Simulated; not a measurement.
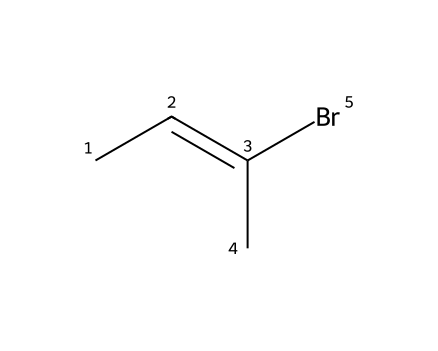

Skeletal drawing with numbered atoms; wedges and dashes mark any stereocentres. The configuration is that of a computed structure (PBE0-D4/def2-TZVP).

Question: Give the R/S and E/Z labels.

Answer: C2=C3: E.

Run time: the PBE0-D4/def2-TZVP relaxation behind this (12 atoms in its input) took 26 s (wall time) on 4 threads of Arm Neoverse V1. The host was shared, so the time is rough. The program was a development build.
